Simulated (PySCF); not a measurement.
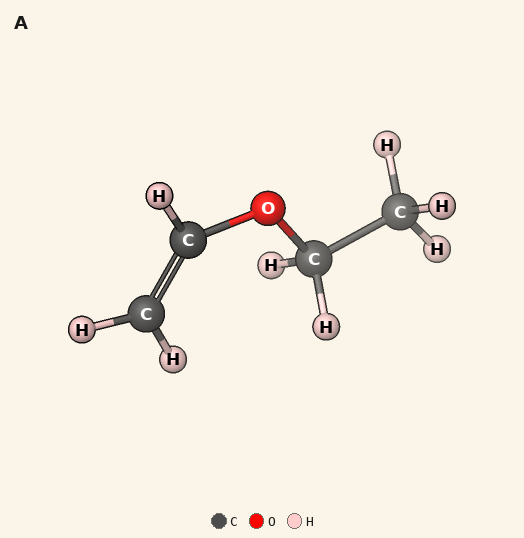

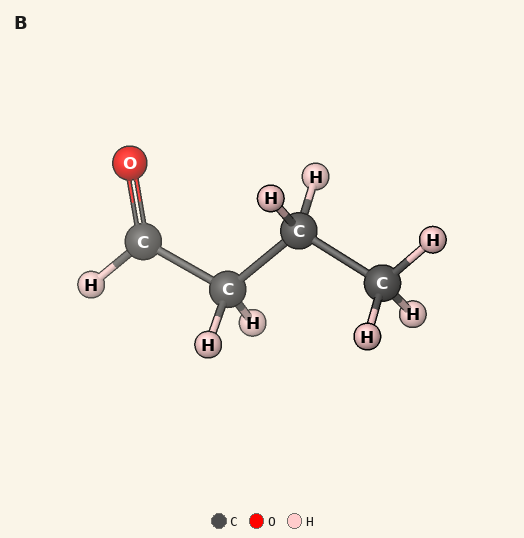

Distant atoms are faded towards the background colour. Computed geometry: PBE0-D3(BJ)/def2-TZVP optimisation. No frequency run is at hand to confirm it as a minimum.

Are A and B the same structure? If not, how do they differ?

Answer. No. They are constitutional isomers of C4H8O: A is C=COCC, B is CCCC=O

Time and hardware: of two timed runs behind this (PBE0-D3(BJ)/def2-TZVP geometry optimisation), the shorter took 5.5 min of wall time and the longer 11 min, on 2 threads of Intel Xeon at 2.5 GHz. Shared hosts.
